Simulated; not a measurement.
## What a change does: single-point calculation on CH8FNSi2

System: CH8FNSi2, SMILES C[SiH2]N[SiH2]F.
Method of run 1: RKS SPW92 (LDA)/def2-TZVPP.

The geometry comes from this level: PBE0-D4/def2-TZVP. Text and figures count atoms from 1; the logs count them from 0 in places.

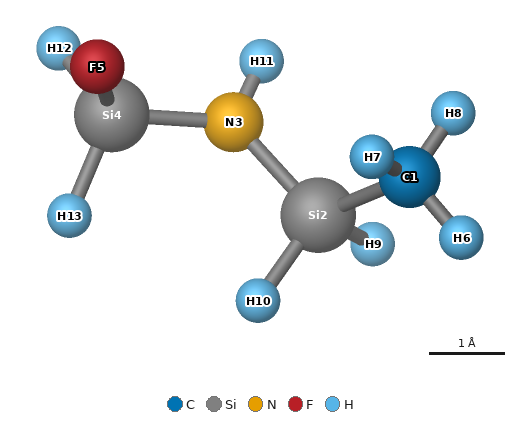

The structure as given in the input (ball-and-stick view, seen at a tilt; atoms are numbered from 1 in the order of the input).

## Input file, run 1
```yaml
crystal:
  periodic: [false, false, false]
  atoms:
    - {symbol: C, position_ang: [-0.468814, -0.072976, 2.087036]}
    - {symbol: Si, position_ang: [0.178081, 0.872145, 0.616750]}
    - {symbol: N, position_ang: [-0.408189, 0.251678, -0.897153]}
    - {symbol: Si, position_ang: [0.435229, -0.671669, -2.054280]}
    - {symbol: F, position_ang: [0.418196, -2.240155, -1.720944]}
    - {symbol: H, position_ang: [-0.073030, 0.344800, 3.016832]}
    - {symbol: H, position_ang: [-0.177588, -1.124346, 2.030475]}
    - {symbol: H, position_ang: [-1.559760, -0.024621, 2.137074]}
    - {symbol: H, position_ang: [-0.215090, 2.302678, 0.747290]}
    - {symbol: H, position_ang: [1.659240, 0.772835, 0.542328]}
    - {symbol: H, position_ang: [-1.401052, 0.351136, -1.060605]}
    - {symbol: H, position_ang: [-0.223628, -0.529457, -3.372902]}
    - {symbol: H, position_ang: [1.856907, -0.266650, -2.057103]}
basis:
  gaussian: {orbitals: def2-TZVPP}
hamiltonian: {xc: lda}
output: {orbitals: {seedname: orbitals}}
```

Launched with:
```bash
dft run in.yaml --threads 4 --pin off --events-out ev --progress --plain --max-ram 10444MiB
```

Hardware: 4 threads of INTEL XEON PLATINUM @ 2.30GHz, 23 GiB of memory available, shared host.

## Output (run 1)
```
Functional definition: SPW92
  exchange = slater_x
  correlation = pw_c
1539 factors; their error is unknown
mean field evaluation 1: about -21013.2687 eV, gradient 9.8e1 eV
mean field evaluation 2: about -20959.5532 eV, gradient 1.6e2 eV
mean field evaluation 4: about -21031.2590 eV, gradient 1.9e1 eV
mean field evaluation 8: about -21031.9795 eV, gradient 1.4e-1 eV
mean field evaluation 16: about -21031.9387 eV, gradient 3.2e-4 eV
mean field -21031.93871299 eV, -772.9094917422 hartree, gradient 4.4e-5 eV, S^2 0.000000; 0 other end points of the search recorded, 0 dependent functions left out
reference -21031.93875893 eV, -772.9094934305 hartree; 29, 29 occupied and 260, 260 virtual orbitals, 1539 factors
Total energy: -21031.93875893 eV, -772.9094934305 hartree
```

For run 2 the input was changed thus:
```diff
-hamiltonian: {xc: lda}
+hamiltonian: {xc: {name: r2SCANh}, dispersion: d4}
```

What does this change do to the results?

The total energies belong to different models, so their difference says nothing on which is more stable or more accurate. The HOMO goes from −6.73 to −7.38 eV. The LUMO goes from −0.74 to 0.23 eV.

## Output (run 2)
```
Functional definition: r2SCANh
  parameter a = 0.1
  parameter k0 = 0.174
  parameter k1 = 0.065
  parameter a1 = 4.9479
  exchange = (1 - a)*r2scan_x(k0 = k0, k1 = k1, a1 = a1) + a*exact_x
  correlation = r2scan_c
1539 factors; their error is unknown
mean field evaluation 1: about -21119.3011 eV, gradient 8.1e1 eV
mean field evaluation 2: about -21103.4838 eV, gradient 1.1e2 eV
mean field evaluation 4: about -21131.5622 eV, gradient 7.2e0 eV
mean field evaluation 8: about -21131.6718 eV, gradient 2.0e-1 eV
mean field evaluation 16: about -21131.6631 eV, gradient 1.0e-4 eV
mean field -21131.66306663 eV, -776.5742941431 hartree, gradient 3.5e-5 eV, S^2 0.000000; 0 other end points of the search recorded, 0 dependent functions left out
reference -21131.66308016 eV, -776.5742946401 hartree; 29, 29 occupied and 260, 260 virtual orbitals, 1539 factors
Total energy: -21131.73882976 eV, -776.5770783866 hartree
```

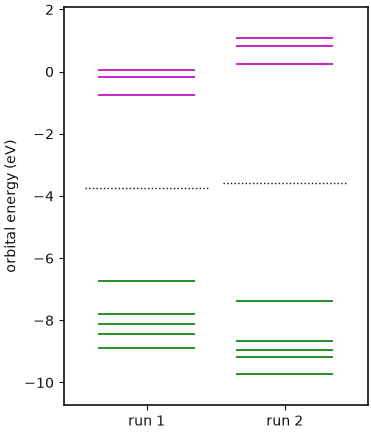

The five highest filled and three lowest empty orbital energies of the two runs; the dotted lines part filled from empty levels. The HOMO–LUMO gap is 5.99 eV in run 1 and 7.61 eV in run 2.

## The two runs side by side

| quantity | run 1 | run 2 |
| --- | --- | --- |
| outcome | converged | converged |
| total energy (hartree) | −772.909493 | −776.577078 |
| HOMO (eV) | −6.73 | −7.38 |
| LUMO (eV) | −0.74 | 0.23 |
| basis functions | 289 | 289 |
| wall time (shared host) | 0.95 s | 3 s |

Hardware for the timed runs behind this: 4 threads of Intel Xeon Platinum 8581C. The machines were shared, and the program was a development build.
